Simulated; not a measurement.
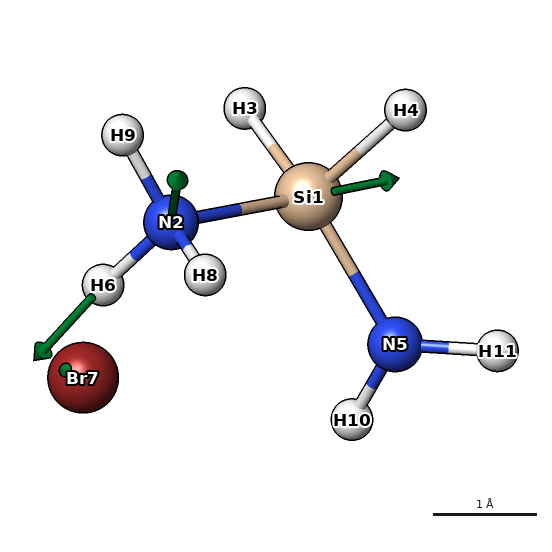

Arrows show the forces on the atoms, 3 Å of arrow for 1 eV/Å; forces under a tenth of the largest aren't drawn. Level of theory: PBE0-D4/def2-SVP.

> Along which bond is the force strongest?

N2–H6, now 1.066 Å: the forces push its atoms apart, so a first step downhill lengthens it.

List the force components in the frame of the picture (x right, y up, z towards the viewer), in eV/Å.

```tsv
atom	Fx	Fy	Fz
Si1	0.22	0.04	−0.16
N2	0.02	0.13	0.32
H3	−0.01	−0.01	0.00
H4	0.00	0.01	0.01
N5	0.00	−0.01	0.00
H6	−0.19	−0.21	−0.20
Br7	−0.02	0.01	0.04
H8	−0.01	0.01	−0.02
H9	0.00	0.01	0.01
H10	0.00	0.02	0.00
H11	0.00	0.00	0.00
```

Run time: the PBE0-D4/def2-SVP run behind this (11 atoms in its input) needed 36 s of wall time on 8 threads of Arm Neoverse V2. The host was shared with other jobs. The program was a development build.
